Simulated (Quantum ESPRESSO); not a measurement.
# Dipole at the next field: Ga2SSe, 1 layer

How the rows were computed: Quantum ESPRESSO 7.5, RPBE, GBRV ultrasoft, PBE files; sawtooth field along the normal with dipole correction, ions clamped, threshold 1e-9 Ry; cell area 11.993 Å².

| field (V/Å) | dipole (e Å a cell) |
| --- | --- |
| 0 | −0.01832 |
| 0.1 | 0.02502 |
| 0.2 | 0.06839 |

**Question.** What is the dipole at 0.3 V/Å, and what electrostatic thickness 4πα/A follows from the rows?

**Worked estimate.** The slope is (0.06839 − (−0.01832))/0.2 = 0.4336 e Å²/V, so 4πα/A = 180.95 × 0.4336/11.993 = 6.54 Å. Linear response gives p = −0.01832 + 0.4336 × (0.3) = 0.11175 e Å; a parabola through the three rows gives 0.11179.

**The withheld run.** p = 0.11178 e Å. The line misses by 0.0 % of the induced dipole and the parabola by 0.0 %. The response is linear over this range.

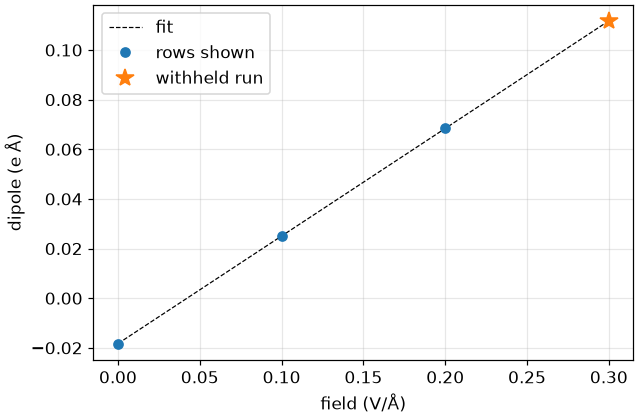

The rows shown, the fit and the withheld run.

Caveats: Electrons alone respond; local and semilocal functionals tend to overscreen.

Measured cost of this study's runs, whether or not they are used above (Quantum ESPRESSO's pw.x, SCF, RPBE, Ga2SeS, 4 atoms, k-mesh 12×12×1, cutoff 40 Ry): 4 runs, 2.7 to 3.5 min each, on 4 MPI ranks of Arm Neoverse N1, shared host.
